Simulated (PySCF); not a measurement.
NMR shielding calculation of C₃H₁₀FNSi₂

- system: C₃H₁₀FNSi₂
- method: GIAO PBE0/pcSseg-1 NMR shielding, non-relativistic, gas phase (PySCF 2.14.0)

The geometry comes from this level: GFN2-xTB, coordinate held. Figures and captions count atoms from 1; the log counts them from 0 in places.

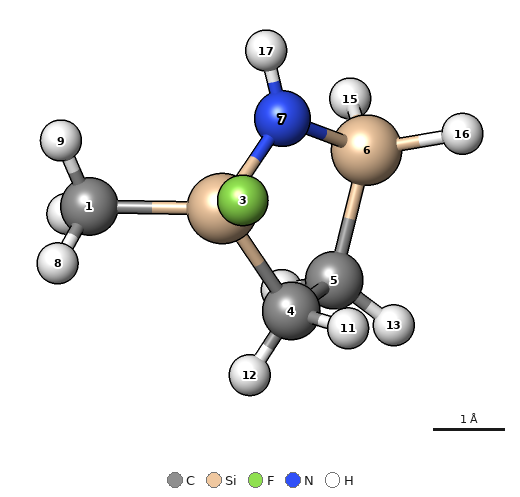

Fig. 1: The input geometry (ball-and-stick view, seen at a tilt; atoms are numbered from 1 in the order of the input).

## The input
```
{"job": {"kind": "nmr", "xc": "PBE0", "basis": "pcSseg-1", "every": 1, "pop": false}, "charge": 0, "multiplicity": 1}
C      2.495683     0.050292     0.073758
Si     0.778158     0.345570    -0.661002
F      1.033506     0.992945    -2.134882
C     -0.432991    -1.106719    -0.796446
C     -1.432973    -1.029190     0.365128
Si    -1.771419     0.798980     0.767446
N     -0.244499     1.417960     0.223988
H      3.081705    -0.593640    -0.574572
H      3.032567     0.988714     0.174279
H      2.447642    -0.414125     1.052755
H     -0.973133    -1.008100    -1.739244
H      0.050454    -2.083692    -0.817902
H     -2.337008    -1.590627     0.129315
H     -0.994746    -1.509802     1.241563
H     -1.940008     1.064312     2.199229
H     -2.879179     1.366600    -0.009939
H      0.058664     2.341504     0.476771
```

The first line tells a small driver script what to run in PySCF; the rest is the geometry in Å.

Run on 1 CPU thread, shared host.

Launched with:
```bash
OMP_NUM_THREADS=1 python <driver script> task.json out
```

## Output
```
coarse grid: 14856 points
cycle   1  E = -853.3080579689  dE =  6.009e-01  |g| = 7.590e-01  |ddm| = 3.724e+00
cycle   2  E = -853.2307512052  dE =  7.731e-02  |g| = 1.018e+00  |ddm| = 1.382e+00
cycle   3  E = -853.4218104170  dE = -1.911e-01  |g| = 8.015e-02  |ddm| = 8.440e-01
cycle   4  E = -853.4229667307  dE = -1.156e-03  |g| = 3.036e-02  |ddm| = 8.601e-02
cycle   5  E = -853.4231778605  dE = -2.111e-04  |g| = 5.297e-03  |ddm| = 2.717e-02
cycle   6  E = -853.4231834936  dE = -5.633e-06  |g| = 1.987e-03  |ddm| = 6.267e-03
final grid: 133792 points
cycle   7  E = -853.4661837170  dE = -2.637e-05  |g| = 8.848e-03  |ddm| = 2.074e-02
cycle   8  E = -853.4661709943  dE =  1.272e-05  |g| = 1.141e-02  |ddm| = 1.679e-02
cycle   9  E = -853.4662032698  dE = -3.228e-05  |g| = 8.829e-04  |ddm| = 9.646e-03
cycle  10  E = -853.4662033969  dE = -1.271e-07  |g| = 2.852e-04  |ddm| = 8.266e-04
cycle  11  E = -853.4662034103  dE = -1.346e-08  |g| = 5.283e-05  |ddm| = 2.223e-04
cycle  12  E = -853.4662034108  dE = -4.914e-10  |g| = 2.652e-05  |ddm| = 6.844e-05
```

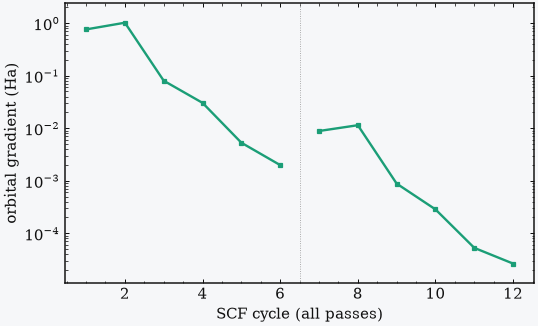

Fig. 2: Convergence of the self-consistent field: orbital gradient against the SCF cycle. The dotted line marks the change from a coarse to the final integration grid. The first 6 cycles use a coarse grid, the final grid takes over at cycle 7, and the field converges after 12 cycles in all.

```
converged SCF energy = -853.4662034108

GIAO shielding tensors (ppm)
atom      isotropic    diamagn.    paramagn.     s11        s22        s33       span
  0 C      187.519     255.929     -68.410    178.654    187.845    196.059     17.405
  1 Si     326.262     879.304    -553.042    309.803    323.440    345.542     35.739
  2 F      320.662     469.285    -148.623    275.098    325.711    361.178     86.080
  3 C      176.707     256.324     -79.618    168.204    178.962    182.953     14.749
  4 C      179.539     252.796     -73.256    165.246    180.113    193.260     28.014
  5 Si     377.233     880.340    -503.107    346.664    362.321    422.715     76.051
  6 N      229.310     327.458     -98.148    191.931    225.458    270.541     78.611
  7 H       31.401      29.745       1.656     26.956     28.491     38.756     11.800
  8 H       31.329      29.685       1.644     26.853     28.751     38.384     11.531
  9 H       31.788      32.558      -0.770     27.275     29.933     38.155     10.880
 10 H       30.852      32.167      -1.315     25.932     28.731     37.893     11.961
 11 H       30.666      32.313      -1.647     25.824     28.566     37.608     11.785
 12 H       30.564      29.988       0.576     25.081     27.784     38.826     13.745
 13 H       30.806      32.354      -1.548     26.042     28.383     37.993     11.950
 14 H       26.838      29.073      -2.235     23.368     24.348     32.797      9.430
 15 H       26.724      28.981      -2.257     22.972     24.054     33.147     10.175
 16 H       31.124      32.141      -1.017     23.052     27.556     42.764     19.712
```

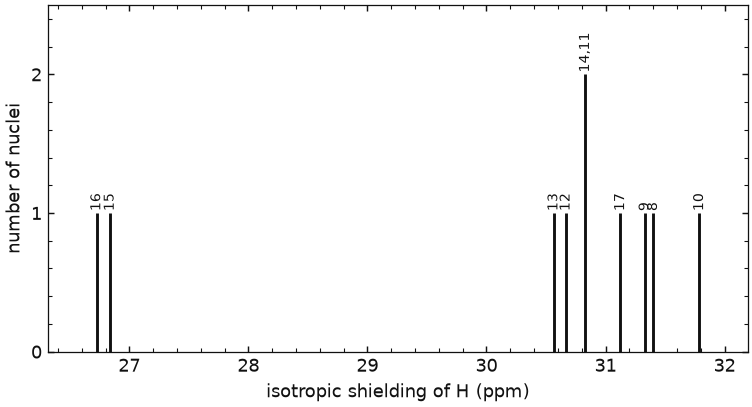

Fig. 3: Isotropic shieldings of the hydrogen nuclei in this fixed geometry, labelled by atom number; shielding grows to the right, so chemical shift grows to the left. The least shielded is H16 (26.7 ppm), the most shielded H10 (31.8 ppm).

## Summary

```tsv
quantity	value
outcome	converged
total energy	−853.466203 hartree
HOMO	−7.41 eV
LUMO	0.65 eV
dipole moment	1.97 D
isotropic shielding, C	176.7 to 187.5 ppm
isotropic shielding, Si	326.3 to 377.2 ppm
isotropic shielding, F	320.7 ppm
isotropic shielding, N	229.3 ppm
isotropic shielding, H	26.7 to 31.8 ppm
wall time	34 s
peak memory	0.83 GiB
```

Hardware used: one thread of Intel Xeon Platinum 8259CL. The machine was shared with other jobs.
